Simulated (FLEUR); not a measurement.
# Magnetic state of Co4 Ru2 Co4 0001 from several starts, part 2 of 2

Does Co4 Ru2 Co4 0001 prefer parallel or opposed moments?

FLEUR MaX-R8.1; PBE; all-electron FLAPW film, Dirac cores, scalar-relativistic bands.

So far. Step 2 (Order 1, typed as ferro ++++++++): After 61 cycles the largest moment stands at 1.84 μB.

### 3. Order 2, typed as antiferro ++++----

An opposed order shows whether neighbours prefer unlike signs.

inp.xml reads:

```
<?xml version="1.0" encoding="UTF-8" standalone="no"?>
<fleurInput fleurInputVersion="0.39">
   <comment>
      Co4Ru
   </comment>
   <calculationSetup>
      <cutoffs Kmax="3.89" Gmax="11.7" GmaxXC="11.7" numbands="0"/>
      <scfLoop itmax="150" minDistance="0.00002" maxIterBroyd="15" imix="Anderson" alpha="0.03" precondParam="0.0" spinf="2.0" sdNocoIR="T"/>
      <coreElectrons ctail="T" frcor="F" kcrel="0" coretail_lmax="0"/>
      <xcFunctional name="pbe" relativisticCorrections="F"/>
      <magnetism jspins="2"/>
      <soc l_soc="F" theta="0.0" phi="0.0" spav="F"/>
      <expertModes spex="0" secvar="F"/>
      <geometryOptimization l_f="F" forcealpha="1.0" forcemix="BFGS" epsdisp="0.00001" epsforce="0.00001"/>
      <ldaU l_linMix="F" mixParam="0.05" spinf="1.0"/>
   </calculationSetup>
   <cell>
      <bzIntegration valenceElectrons="164.0" mode="hist" fermiSmearingEnergy="0.00183747">
         <kPointListSelection listName="default-1"/>
         <xi:include xmlns:xi="http://www.w3.org/2001/XInclude" href="kpts.xml"> </xi:include>
      </bzIntegration>
      <xi:include xmlns:xi="http://www.w3.org/2001/XInclude" href="sym.xml"> </xi:include>
      <filmLattice scale="1.0" dVac="36.28" dTilda="38.78">
         <bravaisMatrixFilm>
            <row-1>    5.1135991739620046    -0.0000000651577568</row-1>
            <row-2>   -2.5567995305443318     4.4285068219946586</row-2>
         </bravaisMatrixFilm>
         <vacuumEnergyParameters vacuum="1" spinUp="-.25" spinDown="-.25"/>
         <vacuumEnergyParameters vacuum="2" spinUp="-.25" spinDown="-.25"/>
      </filmLattice>
   </cell>
   <atomSpecies>
      <species name="Cobalt (Co1.800" element="Co" atomicNumber="27">
         <mtSphere radius="2.11" gridPoints="697" logIncrement="0.017"/>
         <atomicCutoffs lmax="8" lnonsphr="6"/>
         <electronConfig flipSpins="F">
            <coreConfig>(1s1/2) (2s1/2) (2p1/2) (2p3/2)</coreConfig>
            <valenceConfig>(3s1/2) (3p1/2) (3p3/2) (4s1/2) (3d3/2) (3d5/2)</valenceConfig>
            <stateOccupation state="(3d3/2)" spinUp="1.4" spinDown="1.4"/>
            <stateOccupation state="(3d5/2)" spinUp="3.0" spinDown="1.2"/>
         </electronConfig>
         <energyParameters s="4" p="4" d="3" f="4"/>
         <lo type="SCLO" l="0" n="3" eDeriv="0"/>
         <lo type="SCLO" l="1" n="3" eDeriv="0"/>
      </species>
      <species name="Ruthenium (Ru)" element="Ru" atomicNumber="44">
         <mtSphere radius="2.38" gridPoints="787" logIncrement="0.016"/>
         <atomicCutoffs lmax="8" lnonsphr="6"/>
         <electronConfig flipSpins="F">
            <coreConfig>(1s1/2) (2s1/2) (2p1/2) (2p3/2) (3s1/2) (3p1/2) (3p3/2) (4s1/2) (3d3/2) (3d5/2)</coreConfig>
            <valenceConfig>(4p1/2) (4p3/2) (5s1/2) (4d3/2) (4d5/2)</valenceConfig>
            <stateOccupation state="(5s1/2)" spinUp="0.500000" spinDown="0.500000"/>
            <stateOccupation state="(4d3/2)" spinUp="1.400000" spinDown="1.400000"/>
            <stateOccupation state="(4d5/2)" spinUp="2.100000" spinDown="2.100000"/>
         </electronConfig>
         <energyParameters s="5" p="5" d="4" f="4"/>
         <lo type="SCLO" l="1" n="4" eDeriv="0"/>
      </species>
      <species name="Cobalt (Co-1.800" element="Co" atomicNumber="27">
         <mtSphere radius="2.11" gridPoints="697" logIncrement="0.017"/>
         <atomicCutoffs lmax="8" lnonsphr="6"/>
         <electronConfig flipSpins="F">
            <coreConfig>(1s1/2) (2s1/2) (2p1/2) (2p3/2)</coreConfig>
            <valenceConfig>(3s1/2) (3p1/2) (3p3/2) (4s1/2) (3d3/2) (3d5/2)</valenceConfig>
            <stateOccupation state="(3d3/2)" spinUp="1.4" spinDown="1.4"/>
            <stateOccupation state="(3d5/2)" spinUp="1.2" spinDown="3.0"/>
         </electronConfig>
         <energyParameters s="4" p="4" d="3" f="4"/>
         <lo type="SCLO" l="0" n="3" eDeriv="0"/>
         <lo type="SCLO" l="1" n="3" eDeriv="0"/>
      </species>
   </atomSpecies>
   <atomGroups>
      <atomGroup species="Cobalt (Co1.800">
         <filmPos label="                   1">.0000000000 .0000000000 -15.6299792720</filmPos>
         <force calculate="T" relaxXYZ="TTT"/>
      </atomGroup>
      <atomGroup species="Cobalt (Co1.800">
         <filmPos label="                   2">1.000/3.000 -1.000/3.000 -12.3222061071</filmPos>
         <force calculate="T" relaxXYZ="TTT"/>
      </atomGroup>
      <atomGroup species="Cobalt (Co1.800">
         <filmPos label="                   3">.0000000000 .0000000000 -9.0144329422</filmPos>
         <force calculate="T" relaxXYZ="TTT"/>
      </atomGroup>
      <atomGroup species="Cobalt (Co1.800">
         <filmPos label="                   4">1.000/3.000 -1.000/3.000 -5.7066597773</filmPos>
         <force calculate="T" relaxXYZ="TTT"/>
      </atomGroup>
      <atomGroup species="Ruthenium (Ru)">
         <filmPos label="                   5">.0000000000 .0000000000 -2.0264000816</filmPos>
         <force calculate="T" relaxXYZ="TTT"/>
      </atomGroup>
      <atomGroup species="Ruthenium (Ru)">
         <filmPos label="                   6">1.000/3.000 -1.000/3.000 2.0264000816</filmPos>
         <force calculate="T" relaxXYZ="TTT"/>
      </atomGroup>
      <atomGroup species="Cobalt (Co-1.800">
         <filmPos label="                   7">.0000000000 .0000000000 5.7066597773</filmPos>
         <force calculate="T" relaxXYZ="TTT"/>
      </atomGroup>
      <atomGroup species="Cobalt (Co-1.800">
         <filmPos label="                   8">1.000/3.000 -1.000/3.000 9.0144329422</filmPos>
         <force calculate="T" relaxXYZ="TTT"/>
      </atomGroup>
      <atomGroup species="Cobalt (Co-1.800">
         <filmPos label="                   9">.0000000000 .0000000000 12.3222061071</filmPos>
         <force calculate="T" relaxXYZ="TTT"/>
      </atomGroup>
      <atomGroup species="Cobalt (Co-1.800">
         <filmPos label="                  10">1.000/3.000 -1.000/3.000 15.6299792720</filmPos>
         <force calculate="T" relaxXYZ="TTT"/>
      </atomGroup>
   </atomGroups>
   <output dos="F" band="F" slice="F">
      <bandDOS minEnergy="-.5*Htr" maxEnergy="0.5*Htr" sigma="0.015" storeEVData="T"/>
      <plotting iplot="0" polar="F">
         <plot TwoD="T" vec1="  1.0  0.0  0.0" vec2="  0.0  1.0  0.0" vec3="  0.0  0.0  1.0" zero="  0.0  0.0 -0.5" file="plot"/>
      </plotting>
      <moessbauerParams electricFieldGradient="F" isomerShift="F" coreHyperfine="F" valenceHyperfine="F"/>
   </output>
</fleurInput>
```

crystal.txt reads:

```
Co4Ru
&input film=T cartesian=F /
2.70600014859  -0.00000003448  0.00000000000
-1.35300004443  2.34346488856  0.00000000000
0.00000000000  0.00000000000  1.00000000000
1.8897261246
1.0 1.0 1.0

10
27 0.00000000000  0.00000000000  -15.62997927201 : 1.800
27 0.33333333333  0.66666666667  -12.32220610712 : 1.800
27 0.00000000000  0.00000000000  -9.01443294223 : 1.800
27 0.33333333333  0.66666666667  -5.70665977734 : 1.800
44 0.00000000000  0.00000000000  -2.02640008161
44 0.33333333333  0.66666666667  2.02640008161
27 0.00000000000  0.00000000000  5.70665977734 : -1.800
27 0.33333333333  0.66666666667  9.01443294223 : -1.800
27 0.00000000000  0.00000000000  12.32220610712 : -1.800
27 0.33333333333  0.66666666667  15.62997927201 : -1.800

&kpt div1=20 div2=20 div3=1 gamma=T /
```

Launch:

```
$ OMP_NUM_THREADS=1 inpgen -f crystal.txt > inpgen.log  # inp.xml is then edited as shown
$ OMP_NUM_THREADS=1 mpirun -n 4 fleur_MPI > fleur.log
```

What it wrote:

```text
[banner, memory and clock lines left out]
Welcome to FLEUR        (www.flapw.de)
      MaX-Release 8.1          (www.max-centre.eu)

 ========== k-point set info ==========
 Selected k-point list: default-1
 k-point list type: mesh
 20 x 20 x 1
 Number of k points: 44

 ------------Calculation Setup---------------------------
 Number of PE/node        :            4
 Number of OMP-threads    :            1
 k-points in parallel     :            4
 pe's per k-point         :            1
 No of k-point loops      :           11
 Eigenvalue solver        :       lapack
 Number of basis functions:          955
 Approximate size of matrices (H+S) per k-point:         0.027 GB
 Iteration:     1   Distance:      49.46322848 me/bohr^3
 Iteration:     2   Distance:      53.76977545 me/bohr^3
 Iteration:     3   Distance:      69.08850541 me/bohr^3
 Iteration:     4   Distance:      27.83634480 me/bohr^3
 Iteration:     5   Distance:      18.05335915 me/bohr^3
 Iteration:     6   Distance:      26.88811838 me/bohr^3
 Iteration:     7   Distance:      31.75655192 me/bohr^3
 Iteration:     8   Distance:      13.71694676 me/bohr^3
 Iteration:     9   Distance:      11.01168422 me/bohr^3
 Iteration:    10   Distance:      15.61829793 me/bohr^3
[... 79 iterations left out ...]
 Iteration:    90   Distance:       0.00018222 me/bohr^3
 Iteration:    91   Distance:       0.00020834 me/bohr^3
 Iteration:    92   Distance:       0.00011922 me/bohr^3
 Iteration:    93   Distance:       0.00013972 me/bohr^3
 Iteration:    94   Distance:       0.00007324 me/bohr^3
 Iteration:    95   Distance:       0.00007687 me/bohr^3
 Iteration:    96   Distance:       0.00010953 me/bohr^3
 Iteration:    97   Distance:       0.00006422 me/bohr^3
 Iteration:    98   Distance:       0.00004647 me/bohr^3
 Iteration:    99   Distance:       0.00001205 me/bohr^3

 ********************************************************************
 Run finished successfully
 Stop message:
   all done
 ********************************************************************

--- out.xml (last complete iteration) ---
<iteration numberForCurrentRun="   99" overallNumber="   99">
         [... left out ...]
         <bandgap value="0.0052902385" units="eV"/>
         <sumValenceSingleParticleEnergies value="-213.1520474812" units="Htr"/>
         <FermiEnergy value="-0.1658651926" units="Htr"/>
         <valenceDensity>
            <mtCharges spin="1">
               <mtCharge atomType="1" total="8.6327839" s="1.1505516" p="3.0792290" d="4.3962418" f="0.0052090"/>
               <mtCharge atomType="2" total="8.6507507" s="1.1599910" p="3.1217889" d="4.3571283" f="0.0090999"/>
               <mtCharge atomType="3" total="8.6056001" s="1.1620666" p="3.1226753" d="4.3091343" f="0.0090199"/>
               <mtCharge atomType="4" total="8.4650179" s="1.1611747" p="3.1282950" d="4.1636113" f="0.0093464"/>
               <mtCharge atomType="5" total="6.2170857" s="0.1718337" p="3.1353412" d="2.8751123" f="0.0272314"/>
               <mtCharge atomType="6" total="6.1710580" s="0.1735679" p="3.1423271" d="2.8206363" f="0.0272792"/>
               <mtCharge atomType="7" total="7.1095580" s="1.1617052" p="3.1435738" d="2.7927032" f="0.0092409"/>
               <mtCharge atomType="8" total="6.9715586" s="1.1652886" p="3.1467203" d="2.6484842" f="0.0088508"/>
               <mtCharge atomType="9" total="6.9156088" s="1.1645450" p="3.1479724" d="2.5916120" f="0.0092130"/>
               <mtCharge atomType="10" total="6.7966381" s="1.1534796" p="3.0939887" d="2.5429129" f="0.0049978"/>
            </mtCharges>
            <mtCharges spin="2">
               <mtCharge atomType="1" total="6.7966376" s="1.1534795" p="3.0939886" d="2.5429125" f="0.0049978"/>
               <mtCharge atomType="2" total="6.9156083" s="1.1645451" p="3.1479724" d="2.5916115" f="0.0092130"/>
               <mtCharge atomType="3" total="6.9715581" s="1.1652886" p="3.1467202" d="2.6484837" f="0.0088508"/>
               <mtCharge atomType="4" total="7.1095577" s="1.1617052" p="3.1435738" d="2.7927028" f="0.0092409"/>
               <mtCharge atomType="5" total="6.1710580" s="0.1735679" p="3.1423271" d="2.8206364" f="0.0272792"/>
               <mtCharge atomType="6" total="6.2170856" s="0.1718337" p="3.1353412" d="2.8751123" f="0.0272314"/>
               <mtCharge atomType="7" total="8.4650181" s="1.1611747" p="3.1282950" d="4.1636114" f="0.0093464"/>
               <mtCharge atomType="8" total="8.6056002" s="1.1620666" p="3.1226753" d="4.3091345" f="0.0090199"/>
               <mtCharge atomType="9" total="8.6507508" s="1.1599910" p="3.1217889" d="4.3571283" f="0.0090999"/>
               <mtCharge atomType="10" total="8.6327839" s="1.1505516" p="3.0792289" d="4.3962419" f="0.0052090"/>
            </mtCharges>
            <spinDependentCharge spin="1" total="82.0000009" interstitial="7.3406264" mtSpheres="74.5356596" vacuum1="0.0572785" vacuum2="0.0664364"/>
            <spinDependentCharge spin="2" total="81.9999994" interstitial="7.3406261" mtSpheres="74.5356584" vacuum1="0.0664364" vacuum2="0.0572785"/>
            <totalCharge value="164.0000002960"/>
         </valenceDensity>
         [... left out ...]
[... rest left out ...]
```

It took 42 min on 4 MPI ranks of Arm Neoverse V2, shared host; peak memory 0.8 GiB.

Spin moment in the muffin-tin sphere by atom:

| atom | spin moment in the muffin-tin sphere (μB) |
| --- | --- |
| Co1 | 1.84 |
| Co2 | 1.74 |
| Co3 | 1.63 |
| Co4 | 1.36 |
| Ru5 | 0.05 |
| Ru6 | -0.05 |
| Co7 | -1.36 |
| Co8 | -1.63 |
| Co9 | -1.74 |
| Co10 | -1.84 |

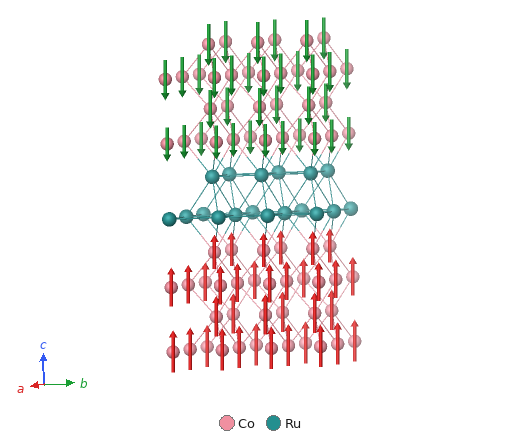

Spin moment in the muffin-tin sphere as arrows, the longest 1.84 μB. Up and down stand for the sign. Arrows give size and sign along the axis of quantisation, drawn up and down the page. The two directions have two colours. Bonds to atoms that aren't drawn are left out. 2×3×1 cells are drawn. Some periodic images of atoms are drawn too.

Read from the output:

* free energy: -549979.7824 eV
* program's band gap on this mesh (in a metal only a level spacing): 0.005290 eV
* net moment: 0 μB
* final state: antiferromagnetic

It lies 2.04 meV a seeded atom over the first start, and its largest moment is 1.84 μB against 1.84 μB.

### 4. The states side by side

Free energies are divided by the number of seeded atoms.

Orders:

| start | final state | typed order kept | energy over the lowest (meV a seeded atom) | largest sphere moment (μB) | net moment (μB a primitive cell) | mesh matched | CPU time (s) |
| --- | --- | --- | --- | --- | --- | --- | --- |
| ferro ++++++++ | ferromagnetic, with opposed induced moments | yes | 0 | 1.838 | 12.52 | yes | 2832 |
| antiferro ++++---- | antiferromagnetic | yes | 2.039 | 1.836 | 0 | yes | 10157 |

### 5. Summary of results

```yaml
lowest_state_found: ferromagnetic (typed ferro ++++++++)
largest_site_spin_moment: 1.84 μB
next_finished_state: antiferromagnetic, 2.04 meV a seeded atom higher
```

What this shows: The lowest state found is ferromagnetic, reached from the start ferro ++++++++, with moments up to 1.84 μB. The two lowest states lie so close that the mesh, the functional or spin–orbit coupling could swap them. This is the lowest of 2 finished starts, no proof of the ground state. With 8 seeded atoms in the first cell, sign patterns within that cell may remain untried.

[Logs and program files are shortened in this print: banners, set-up blocks, solver, clock and traceback lines can be left out without a mark of their own.]

[Logs are printed without paths, hosts, clocks, repeated set-up lines and the standing remarks that a program may print on its own settings, such as how far it seeks lower states.]

[Hosts, paths, dates, database ids (printed as entryN), source tags and the programs' standing remarks are cut or masked in the printed files.]

[Where a cell is said to come from a database of computed structures, the database is the Materials Project.]
